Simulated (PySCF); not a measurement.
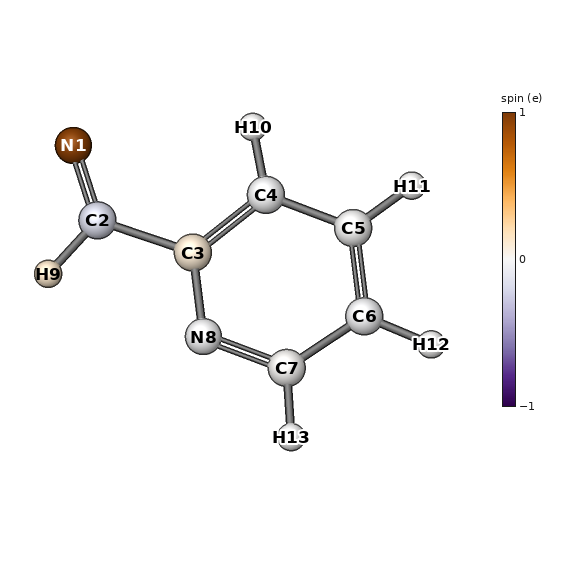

Atoms are coloured by their Mulliken spin populations. Charge 0, doublet. Computed geometry: GFN2-xTB optimisation. No frequency run is at hand to confirm it as a minimum. Properties computed with UKS B3LYP, pcH-1 on C H N, non-relativistic (PySCF 2.14.0).

List the Mulliken spin populations.

```json
{"atom": "N1", "value (e)": "0.95"}
{"atom": "C2", "value (e)": "−0.17"}
{"atom": "C3", "value (e)": "0.10"}
{"atom": "C4", "value (e)": "−0.01"}
{"atom": "C5", "value (e)": "0.01"}
{"atom": "C6", "value (e)": "−0.02"}
{"atom": "C7", "value (e)": "0.01"}
{"atom": "N8", "value (e)": "−0.01"}
{"atom": "H9", "value (e)": "0.13"}
{"atom": "H10", "value (e)": "0.00"}
{"atom": "H11", "value (e)": "0.00"}
{"atom": "H12", "value (e)": "0.00"}
{"atom": "H13", "value (e)": "0.00"}
```

Mulliken values depend strongly on the basis set.

The PySCF run behind this (13 atoms in its input) took 2.1 min (wall time) on one thread of Intel Xeon at 2.5 GHz, with a peak memory of 0.92 GiB. The host was shared with other jobs, which can slow a run.
